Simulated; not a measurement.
# What WC (Fm-3m) distorts into

Which phase does WC (Fm-3m) fall into along its unstable mode, and how much energy does it gain?

Program: an electronic-structure code. Level of theory: DFT PBEsol, scalar-relativistic, plane waves, PAW; PAW set soft_1. Results are calculated unless marked as measured.

### 1. The starting structure

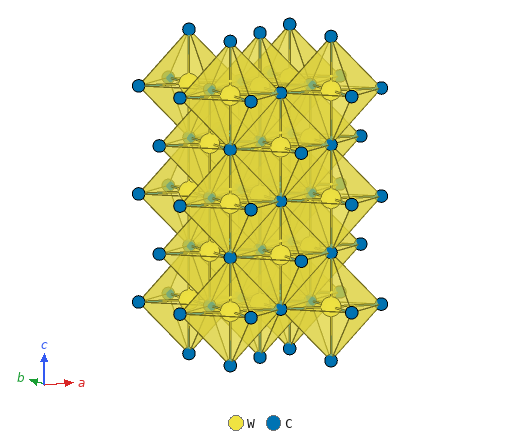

Start, viewed slightly off an axis; tungsten yellow, carbon blue. 1×1×2 cells are drawn. This picture shows the conventional cell, with its axes. Some periodic images of atoms are drawn too.

### 2. Phonons on a q mesh

The cell comes from relaxations at this level that are not shown. Stability and thermal properties need the whole zone. Linear response on a 4×4×4 q mesh gives force constants as far as a supercell of that size would.

File input.yaml:

```yaml
crystal:
  lattice:
    - [0.0, 2.1727831059, 2.1727831059]
    - [2.1727831059, 0.0, 2.1727831059]
    - [2.1727831059, 2.1727831059, 0.0]
  atoms:
    - { symbol: W, position: [0.0, 0.0, 0.0] }
    - { symbol: C, position: [0.5, 0.5, 0.5] }
kpoints:
  mp_grid: { grid: [16, 16, 16] }
hamiltonian:
  xc: pbesol
  pseudopotentials: { kind: paw, paw: { folder: soft_1 }, xc_functional: pbe }
scf:
  occupations: { method: methfessel_paxton, width: 0.2 }
output:
  eigenvalues: true
phonons:
  method: dfpt
  qmesh: [4, 4, 4]
  temperatures: { t_max: 1000, t_step: 50 }
  qpath:
    path:
      - [[0.0, 0.0, 0.0], [0.5, 0.0, 0.5], [0.625, 0.25, 0.625]]
      - [[0.375, 0.375, 0.75], [0.0, 0.0, 0.0], [0.5, 0.5, 0.5], [0.5, 0.25, 0.75], [0.5, 0.0, 0.5]]
    npoints: 10
```

Launch:

```
$ dft run input.yaml --threads 4 --pin off --max-ram 10240MiB --backend cpu --events-out ev --progress --plain --runs-dir out
```

Numbers of over 12 decimals in the logs are rounded to 6 here.

Log:

```text
Engine: dft, aarch64-unknown-linux-gnu
Pseudopotentials: kind: paw
Pseudopotential: W, paw, valence charge 14, recommended cutoff 420 eV (normal), soft_1/W.paw
Pseudopotential: C, paw, valence charge 4, recommended cutoff 420 eV (normal), soft_1/C.paw
Functional definition: PBEsol
  exchange = pbesol_x
  correlation = pbesol_c
Crystal: 2 atoms, lattice volume = 20.515 Å³
Basis set: ecut = 420 eV, 411 PW (Γ), exchange–correlation on 48×48×48 points (8 copies of the dense FFT grid, shifted against one another)
Bands: 13, of which v1, the nominal top of the filled ones, is band 9 counted from 1 (8 counted from 0)
Symmetry: 48 space group operations
k-points: 145 of 4096
Non-local potential: W, projectors of the file, l = 0: 3, l = 1: 2, l = 2: 2, l = 3: 1
Non-local potential: C, projectors of the file, l = 0: 2, l = 1: 2, l = 2: 1
PAW form: soft (Blöchl's): semilocal exchange-correlation on the pseudo side does not see the compensation charge
PAW frozen core: W, regenerated for the run's functional, and the local potential with it (the file was generated under x = pbe(κ = 0.804, μ = 0.219515), c = pbe(β = 0.066725))
PAW frozen core: C, regenerated for the run's functional, and the local potential with it (the file was generated under x = pbe(κ = 0.804, μ = 0.219515), c = pbe(β = 0.066725))
PAW one-centre angular grid: W, 590 points (default); XC on 64 Gauss nodes
PAW one-centre angular grid: C, 110 points (default); XC on 64 Gauss nodes
Initial density: superposition of atomic densities (chi_scale 0.1, normalization cell, long waves kept (reshape's long-wave potential 0.00 eV rms))
Initial wavefunctions: pseudopotential atomic-orbital guess
Functional: x = pbesol(κ = 0.804, μ = 0.123457), c = pbesol(β = 0.046)
SCF iter   1: F=—  HF=-10505.337926 eV  |F-HF|=—  |Δ(HF+E_count)|=         —  Δρ=1.43e-1  dr2=5.84e0  ethr=3.10e-3  ⟨swp⟩=5.0  Hψ=20444  notcnv=0
automatic band count: the SCF goes on with 17 bands, as 13 were too few: the levels above may hold too much charge
preconditioner: auto → none  [metal: Δε(μ)=0.036 eV  Ē_g=15.431 eV  σ=0.200 eV  W_gap=0.15  n_scr=8 (ndim 8)  ℏωp=25.9 eV  f_vac=0.000  D(μ)=1.17/eV (n_scr^D=14)  sad-step TF]
SCF iter   2: F=—  HF=-10504.683502 eV  |F-HF|=—  |Δ(HF+E_count)|=   6.54e-1  S|Δr|=    0.00e0  Δρ=1.08e-1  dr2=3.31e0  ethr=3.10e-3  ⟨swp⟩=2.0  Hψ=4183  notcnv=0  defer=318
SCF iter   3: F=—  HF=-10503.884426 eV  |F-HF|=—  |Δ(HF+E_count)|=   7.99e-1  S|Δr|=    0.00e0  Δρ=2.57e-2  dr2=1.83e-1  ethr=3.10e-3  ⟨swp⟩=2.2  Hψ=3654  notcnv=0  defer=318
SCF iter   4: F=—  HF=-10503.841056 eV  |F-HF|=—  |Δ(HF+E_count)|=   4.34e-2  S|Δr|=    0.00e0  Δρ=9.21e-4  dr2=1.28e-4  ethr=1.02e-3  ⟨swp⟩=1.5  Hψ=3692  notcnv=0  defer=313
SCF iter   5: F=—  HF=-10503.841107 eV  |F-HF|=—  |Δ(HF+E_count)|=   5.07e-5  S|Δr|=    0.00e0  Δρ=1.21e-4  dr2=6.77e-7  ethr=7.11e-7  ⟨swp⟩=2.1  Hψ=2985  notcnv=0  defer=313
SCF iter   6: F=—  HF=-10503.841107 eV  |F-HF|=—  |Δ(HF+E_count)|=   1.46e-7  S|Δr|=    0.00e0  Δρ=1.43e-5  dr2=2.47e-8  ethr=3.76e-9  ⟨swp⟩=2.4  Hψ=3372  notcnv=0  defer=313
SCF iter   7: F=—  HF=-10503.841107 eV  |F-HF|=—  |Δ(HF+E_count)|=   3.38e-9  S|Δr|=    0.00e0  Δρ=2.12e-6  dr2=1.10e-9  ethr=1.37e-10  ⟨swp⟩=2.4  Hψ=3111  notcnv=0  defer=313
SCF iter   8: F=—  HF=-10503.841107 eV  |F-HF|=—  |Δ(HF+E_count)|=  2.71e-10  S|Δr|=    0.00e0  Δρ=2.99e-7  dr2=1.50e-11  ethr=6.12e-12  ⟨swp⟩=2.7  Hψ=3366  notcnv=0  defer=313
SCF iter   9: F=-10503.841107 eV  HF=-10503.841107 eV  |F-HF|=1.82e-12  |Δ(HF+E_count)|=  3.64e-12  S|Δr|=    0.00e0  Δρ=4.15e-8  dr2=4.48e-13  ethr=1.00e-12  ⟨swp⟩=9.6  Hψ=10772  notcnv=0
SCF 1 converged in 9 iterations: F = -10503.841107 eV  dr2 = 4.48e-13
  greatest PAW one-centre occupation: 0.999 electrons in one spin orbital (limit 2), on the W atom at site 0 (counted from 0), in its partial waves of l = 0
Initial density: read from a saved state, or passed on in memory by an earlier SCF of this step, an earlier step, the calling program or the single point that the run made first
iter 1 solved again at ethr=5.80e-9 eV; its pass at ethr=3.10e-3 eV (dr2=1.04e-6 eV) is discarded
SCF iter   1: F=—  HF=-10503.841107 eV  |F-HF|=—  |Δ(HF+E_count)|=         —  Δρ=1.26e-7  dr2=3.02e-12  ethr=5.80e-9  ⟨swp⟩=3.2  Hψ=15087  notcnv=0
eigensolver tolerance schedule: the retry pair's looser diagonalisation over-reported the residual by 345512.77 of it (diagonalisation noise at 1.83 of the residual, at the tolerance the schedule requests for it); recorded, not acted on — ethr = c·dr2/N_el stays at c = 1.0e-1
preconditioner: auto → none  [metal: Δε(μ)=0.008 eV  Ē_g=10.052 eV  σ=0.200 eV  W_gap=0.03  n_scr=8 (ndim 8)  ℏωp=25.9 eV  f_vac=0.000  D(μ)=1.02/eV (n_scr^D=14)]
SCF iter   2: F=-10503.841107 eV  HF=-10503.841107 eV  |F-HF|=5.46e-12  |Δ(HF+E_count)|=  3.93e-10  S|Δr|=    0.00e0  Δρ=1.03e-7  dr2=2.61e-12  ethr=1.00e-12  ⟨swp⟩=5.1  Hψ=7049  notcnv=0
SCF 2 converged in 2 iterations: F = -10503.841107 eV  dr2 = 2.61e-12
phonons: the bands overlap, so this run is a metal and interpolates without the dipole-dipole term. If the crystal is really an insulator or semiconductor, its LO-TO splitting is missing
NSCF: frozen V_eff on 145 k-points
NSCF: frozen V_eff on 349 k-points
DFPT response loops at q = (0, 0, 0) (fractional): preconditioner auto → Kerker (q_TF=auto, 2.669 Å⁻¹) (partly filled bands, converged f_vac=0.000); β = 1.00, the filter's whole step (`scf.mixing.beta` (0.50) is not read by the response loops under this deck's `scf.mixing.preconditioner`; to damp them name `kerker` or `kerker_dos`, under which they read `scf.mixing.beta`, and type it under 1.00, their step now; both keys bind the ground state too); Broyden in place of MSR1
NSCF: frozen V_eff on 4352 k-points
DFPT response loops at q = (0, 0, 0.25) (fractional): mixed as the last ones told, above
NSCF: frozen V_eff on 2196 k-points
DFPT response loops at q = (0, 0, -0.5) (fractional): mixed as the last ones told, above
NSCF: frozen V_eff on 2320 k-points
DFPT response loops at q = (0, 0.25, 0.25) (fractional): mixed as the last ones told, above
NSCF: frozen V_eff on 8192 k-points
DFPT response loops at q = (0, 0.25, -0.5) (fractional): mixed as the last ones told, above
NSCF: frozen V_eff on 4352 k-points
DFPT response loops at q = (0, 0.25, -0.25) (fractional): mixed as the last ones told, above
NSCF: frozen V_eff on 1242 k-points
DFPT response loops at q = (0, -0.5, -0.5) (fractional): mixed as the last ones told, above
NSCF: frozen V_eff on 2320 k-points
DFPT response loops at q = (0.25, -0.5, -0.25) (fractional): mixed as the last ones told, above
SCF converged after 9 iterations
Stability not checked: this state was not tested for a lower state beside it, because cold or Methfessel-Paxton smearing, or corrected tetrahedra, fill the levels in a way that the test cannot read (fill_not_monotonic; see scf.lower_state_search)
Free energy (F): -10503.841107 eV
Harris-Foulkes:  -10503.841107 eV  (|F-HF|=1.82e-12)
Internal energy: -10503.841041 eV  (E = F + TS)
E sigma→0 (E₀):  -10503.841090 eV
Entropy (-TS):   -0.000066 eV (-0.033 meV/atom)
Fermi energy:    22.188170 eV
--- Per-component energies (eV) ---
  E_band       = -55.695450
  E_kinetic    = 510.913210
  E_local      = -579.003220  (includes V_loc(G=0)·N_el)
  E_nonlocal   = 0.420946
  E_hartree    = 237.085149
  E_xc         = -313.892802
  E_vxc        = -290.639504  (∫ρ·V_xc dr)
  E_paw        = -8546.978256  (= ΣΔE_a)
  E_vpaw       = -171.557354  (= ΣTr[D̂ρ^β])
  E_aug_tail   = 0.000159  (compensation charges beyond the density's cutoff)
  E_ewald      = -1812.629184
  E_core_change = 0.242958  (= ΣΔE_core)
  E_smearing   = -0.000066  (= −TS)
  E_closure    = -0.000000  (closes the sum)
  Σ components = -10503.841107   (vs F -10503.841107, Δ=0.00e0)
--- Band table (eV; the first three rows and the last of 145) ---
  k-point 0: bands = [... 5 lower, 19.2876, 19.2876, 19.2876, 21.0797, 21.0797, 21.0797, 21.1575, 21.1575, ... 4 higher]
  k-point 1: bands = [... 5 lower, 18.8773, 19.2007, 19.2007, 20.0976, 20.0976, 21.2630, 22.4496, 22.4496, ... 4 higher]
  k-point 2: bands = [... 5 lower, 17.9794, 18.4900, 18.4900, 20.0098, 20.0098, 21.5646, 23.9061, 23.9061, ... 4 higher]
  k-point 144: bands = [... 5 lower, 15.6827, 15.9616, 15.9616, 22.6645, 22.6645, 24.5577, 25.7686, 27.3383, ... 4 higher]
--- Phonons (Γ-DFPT): 2 representative perturbations + reference (Σ response iterations 6) ---
  ASR residual: 3.212e-5 → 0.000e0 eV/Å²; symmetrization residual: 6.949e-7 eV/Å²
  ASR residual per site (eV/Å²): 3.21e-5 1.02e-5
  Γ frequencies (cm⁻¹): 0.00 0.00 0.00 412.85 412.85 412.85
--- Phonons (arbitrary-q DFPT): 8 irreducible q on the 4×4×4 mesh ---
  q = [0.0000, 0.0000, 0.0000] (star 1, of the zone-centre solve; hermiticity 1.97e-7, symmetrization 2.17e-13): -0.00 -0.00 0.00 412.85 412.85 412.85
  q = [0.0000, 0.0000, 0.2500] (star 8, 2 solved perturbations on 2176 of 4096 k-point pairs; hermiticity 1.85e-7, symmetrization 3.97e-14): 63.92 63.92 136.02 550.85 550.85 619.29
  q = [0.0000, 0.0000, -0.5000] (star 4, 2 solved perturbations on 1098 of 4096 k-point pairs; hermiticity 3.39e-14, symmetrization 6.38e-14): 53.15 53.15 138.68 621.43 621.43 693.27
  q = [0.0000, 0.2500, 0.2500] (star 6, 4 solved perturbations in 3616 linear systems a pass and spin channel, the states on 1160 of 4096 k-point pairs; hermiticity 3.87e-8, symmetrization 2.25e-14): 65.46 65.46 103.54 483.75 483.75 657.79
  q = [0.0000, 0.2500, -0.5000] (star 24, 4 solved perturbations in 12544 linear systems a pass and spin channel, the states on 4096 of 4096 k-point pairs; hermiticity 1.08e-7, symmetrization 4.75e-14): -38.68 31.77 54.80 582.26 603.30 640.27
  q = [0.0000, 0.2500, -0.2500] (star 12, 4 solved perturbations in 6672 linear systems a pass and spin channel, the states on 2176 of 4096 k-point pairs; hermiticity 2.60e-8, symmetrization 1.60e-13): 59.80 72.78 130.38 506.85 644.24 675.95
  q = [0.0000, -0.5000, -0.5000] (star 3, 4 solved perturbations in 1940 linear systems a pass and spin channel, the states on 621 of 4096 k-point pairs; hermiticity 2.81e-7, symmetrization 9.57e-14): -156.04 48.79 48.79 534.08 550.31 550.31
  q = [0.2500, -0.5000, -0.2500] (star 6, 4 solved perturbations in 3498 linear systems a pass and spin channel, the states on 1160 of 4096 k-point pairs; hermiticity 7.24e-8, symmetrization 2.93e-14): -95.04 -95.04 119.06 568.38 568.38 657.05
  sum rule: each row above includes the acoustic sum rule's correction from the zone centre's row sums; it moved no ω² by more than (0.48 cm⁻¹)²
  mesh force constants: q→R imaginary residual 6.28e-18; ASR residual 3.212e-5 → 0.000e0 eV/Å²; symmetrization residual 6.217e-15 eV/Å²
  interpolated dispersion: 62 rows × 6 modes
  density of states and harmonic sums: on the 24×24×24 q-mesh, interpolated from the force constants of a 4×4×4 supercell (no non-analytic term)
  largest difference from the sums on the solved wave vectors: F 1.39e-2 eV, S 1.70e-5 and C_V 5.04e-6 eV/K
  zero-point energy: 0.120882 eV/cell   skipped modes (ω ≤ 0): 270, of them read as no rigid motion or as one in doubt: 267 (6.916e-1 modes/cell left out, lowest -156.04 cm⁻¹)   left out of the sums: 1.15e-1 of the cell's modes: C_V's classical limit lies that fraction below 3 k_B per atom; for a crystal, a wire or a layer, F and S can be off by more, and a phonons.interpolated_qmesh denser along its periods is the remedy for the sampling
```

Elapsed: 4.2 min, on 4 threads of Arm Neoverse V1, shared host; peak memory 3.2 GiB; 16 min of CPU time.

The column dr2 measures how far the density is from self-consistency, as an energy; F and HF (Harris–Foulkes) agree once it is small.

Numbers from this step:

```
volume per atom                                         : 10.26 Å³
gap on the k-mesh                                       : 0 eV
sum-rule residual before enforcement                    : 3.21e-5 eV/Å²
lowest frequency on the path                            : -156.0 cm⁻¹
point group                                             : m-3m
highest frequency on the path or at a solved wavevector : 693.3 cm⁻¹
highest optical mode at the zone centre (no LO-TO term) : 412.9 cm⁻¹
lowest optical zone-centre mode                         : 412.9 cm⁻¹
lowest mode on the q mesh (acoustic modes at Γ apart)   : -156.0 cm⁻¹
```

Frequencies (cm⁻¹) solved at each irreducible wavevector; negative means imaginary. Frequencies by wavevector, by row:

| q in reciprocal lattice units | star | mode 1 | mode 2 | mode 3 | mode 4 | mode 5 | mode 6 |
| --- | --- | --- | --- | --- | --- | --- | --- |
| 0 0 0 | 1 | 0 | 0 | 0 | 412.9 | 412.9 | 412.9 |
| 0 0 0.25 | 8 | 63.9 | 63.9 | 136 | 550.9 | 550.9 | 619.3 |
| 0 0 -0.5 | 4 | 53.1 | 53.1 | 138.7 | 621.4 | 621.4 | 693.3 |
| 0 0.25 0.25 | 6 | 65.5 | 65.5 | 103.5 | 483.8 | 483.8 | 657.8 |
| 0 0.25 -0.5 | 24 | -38.7 | 31.8 | 54.8 | 582.3 | 603.3 | 640.3 |
| 0 0.25 -0.25 | 12 | 59.8 | 72.8 | 130.4 | 506.9 | 644.2 | 676 |
| 0 -0.5 -0.5 | 3 | -156 | 48.8 | 48.8 | 534.1 | 550.3 | 550.3 |
| 0.25 -0.5 -0.25 | 6 | -95 | -95 | 119.1 | 568.4 | 568.4 | 657 |

Interpolated from a 4×4×4 q mesh. The phonon branches at the labelled points (cm⁻¹):

| point | branch 1 | branch 2 | branch 3 | branch 4 | branch 5 | branch 6 |
| --- | --- | --- | --- | --- | --- | --- |
| Γ | 0 | 0 | 0 | 413 | 413 | 413 |
| X | -156 | 49 | 49 | 534 | 550 | 550 |
| U | -81 | -40 | 52 | 557 | 601 | 633 |
| jump to K | -81 | -40 | 52 | 557 | 601 | 633 |
| Γ | 0 | 0 | 0 | 413 | 413 | 413 |
| L | 53 | 53 | 139 | 621 | 621 | 693 |
| W | -95 | -95 | 119 | 568 | 568 | 657 |
| X | -156 | 49 | 49 | 534 | 550 | 550 |

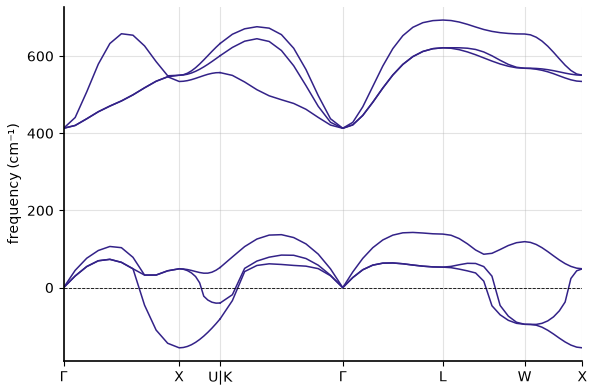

Phonon branches along the path.

Symmetry leaves 8 wavevectors to solve. The lowest mode among them, the acoustic zeros apart, lies at q = (0, -0.5, -0.5) and is imaginary, 156.0i cm⁻¹, so the energy falls along it.

### 3. The mode frozen in, largest atomic shift 0 Å

The mode followed lies at q = (0.25, -0.5, -0.25) with frequency 95.0i cm⁻¹ and is 2-fold degenerate, one of the unstable modes though not the softest. At small amplitude the distorted cell has space group no. 121 by a symmetry search on the positions. The undistorted cell that holds it gives the zero of energy on the same k mesh.

System of this step: WC. The structure is cubic, space group Fm-3m (No. 225). Conventional cell: a = 4.346 Å, b = 4.346 Å, c = 4.346 Å, α = 90.00°, β = 90.00°, γ = 90.00°. Nearest to W lie 6 C at 2.17 Å. Nearest to C lie 6 W at 2.17 Å. Farther neighbours are not listed.

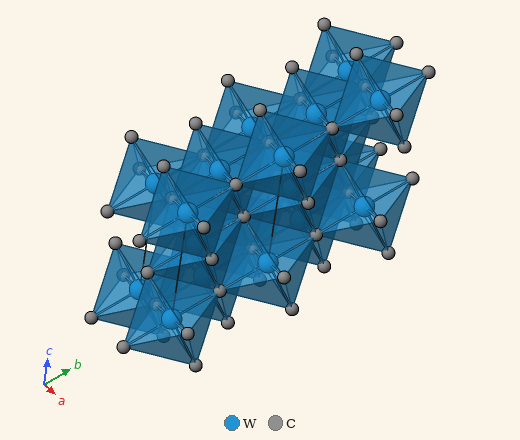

The cell of this step (tungsten blue, carbon grey). 1×2×1 cells are drawn. Some periodic images of atoms are drawn too.

input.yaml, the sections that differ from step 2:

```yaml
crystal:
  lattice:
    - [0.0, 0.0, -4.3455662117]
    - [4.3455662117, 0.0, 0.0]
    - [2.1727831059, -4.3455662117, -2.1727831059]
  atoms:
    - { symbol: W, position: [0.5, 0.5, 0.0] }
    - { symbol: W, position: [0.0, 0.0, 0.0] }
    - { symbol: W, position: [0.25, 0.75, 0.5] }
    - { symbol: W, position: [0.75, 0.25, 0.5] }
    - { symbol: C, position: [0.5, 0.0, 0.0] }
    - { symbol: C, position: [0.0, 0.5, 0.0] }
    - { symbol: C, position: [0.25, 0.25, 0.5] }
    - { symbol: C, position: [0.75, 0.75, 0.5] }
kpoints:
  mp_grid: { grid: [10, 10, 10] }
output:
  forces: true
  stress: true
  eigenvalues: true
# hamiltonian, scf: as in step 2
# phonons: removed
```

Log:

```text
[...]
Crystal: 8 atoms, lattice volume = 82.061 Å³
Basis set: ecut = 420 eV, 1591 PW (Γ), exchange–correlation on 60×60×72 points (8 copies of the dense FFT grid, shifted against one another)
Bands: 44, of which v1, the nominal top of the filled ones, is band 36 counted from 1 (35 counted from 0)
Symmetry: 64 space group operations
[...]
k-points: 102 of 1000
[...]
k-point 0: bands = [... 32 lower, 19.6424, 21.0776, 21.0788, 21.0788, 21.1584, 21.1590, 22.6647, 22.6647, ... 4 higher]
  k-point 1: bands = [... 32 lower, 19.5561, 19.5561, 21.1984, 21.3416, 21.3416, 21.8278, 21.8278, 22.7175, ... 4 higher]
  k-point 2: bands = [... 32 lower, 19.3374, 19.3374, 21.0092, 21.0092, 21.3143, 21.9571, 21.9571, 22.8438, ... 4 higher]
  k-point 101: bands = [... 32 lower, 22.2020, 22.2020, 22.6838, 22.6838, 23.0052, 23.0052, 23.0169, 23.0169, ... 4 higher]
[key lines of the parts left out:]
SCF converged after 7 iterations
Free energy (F): -42015.378682 eV
Fermi energy:    22.170602 eV
P = ⅓ Tr σ = -0.0686 GPa (-0.686 kbar)
```

It took 5.6 s on 4 threads; peak memory 0.56 GiB; 22 s of CPU time.

This step gave:

| Quantity | Value |
| --- | --- |
| pressure | -0.06860 GPa |
| energy from the undistorted cell | 0 meV/atom |

The run ends at a pressure of -0.07 GPa.

### 4. The mode frozen in, largest atomic shift 0.08 Å

The atoms are moved along the unstable eigenvector, the largest shift by 0.08 Å, with the cell fixed.

input.yaml, the sections that differ from step 3:

```yaml
crystal:
  lattice:
    - [0.0, 0.0, -4.3455662117]
    - [4.3455662117, 0.0, 0.0]
    - [2.1727831059, -4.3455662117, -2.1727831059]
  atoms:
    - { symbol: W, position: [0.4869824691, 0.5130175309, 0.0] }
    - { symbol: W, position: [0.0130175309, -0.0130175309, 0.0] }
    - { symbol: W, position: [0.2369824691, 0.7369824691, 0.5] }
    - { symbol: W, position: [0.7630175309, 0.2630175309, 0.5] }
    - { symbol: C, position: [0.5116876943, 0.0116876943, 0.0] }
    - { symbol: C, position: [-0.0116876943, 0.4883123057, 0.0] }
    - { symbol: C, position: [0.2616876943, 0.2383123057, 0.5] }
    - { symbol: C, position: [0.7383123057, 0.7616876943, 0.5] }
# kpoints, hamiltonian, scf, output: as in step 3
```

Log:

```text
[...]
Crystal: 8 atoms, lattice volume = 82.061 Å³
Basis set: ecut = 420 eV, 1591 PW (Γ), exchange–correlation on 60×60×72 points (8 copies of the dense FFT grid, shifted against one another)
Bands: 44, of which v1, the nominal top of the filled ones, is band 36 counted from 1 (35 counted from 0)
Symmetry: 8 space group operations
[...]
k-points: 102 of 1000 (time reversal used)
[...]
k-point 0: bands = [... 32 lower, 19.5491, 21.0172, 21.0479, 21.0479, 21.1267, 21.1422, 22.5065, 22.5853, ... 4 higher]
  k-point 1: bands = [... 32 lower, 19.4758, 19.4985, 21.1071, 21.3078, 21.3078, 21.8175, 21.9626, 22.6151, ... 4 higher]
  k-point 2: bands = [... 32 lower, 19.2793, 19.2793, 20.7764, 21.0389, 21.6312, 21.9154, 21.9154, 22.8994, ... 4 higher]
  k-point 101: bands = [... 32 lower, 22.0671, 22.1576, 22.3650, 22.5874, 22.7923, 23.0864, 23.1361, 23.4173, ... 4 higher]
[key lines of the parts left out:]
SCF converged after 7 iterations
Free energy (F): -42015.423705 eV
Fermi energy:    22.045435 eV
P = ⅓ Tr σ = -0.0131 GPa (-0.131 kbar)
```

Wall time 9.6 s (4 threads); peak memory 0.53 GiB.

This step gave:

| Property | Result |
| --- | --- |
| pressure | -0.01310 GPa |
| energy from the undistorted cell | -5.44 meV/atom |

The energy, extrapolated to zero smearing, is -5.44 meV/atom against the undistorted cell.

The run ends at a pressure of -0.01 GPa, with forces up to 0.20 eV/Å.

[end of part 1 of 3]

[Logs are printed without paths, hosts, clocks, repeated set-up lines and the standing remarks that a program may print on its own settings, such as how far it seeks lower states.]

[Hosts, paths, dates, database ids (printed as entryN), source tags and the programs' standing remarks are cut or masked in the printed files.]
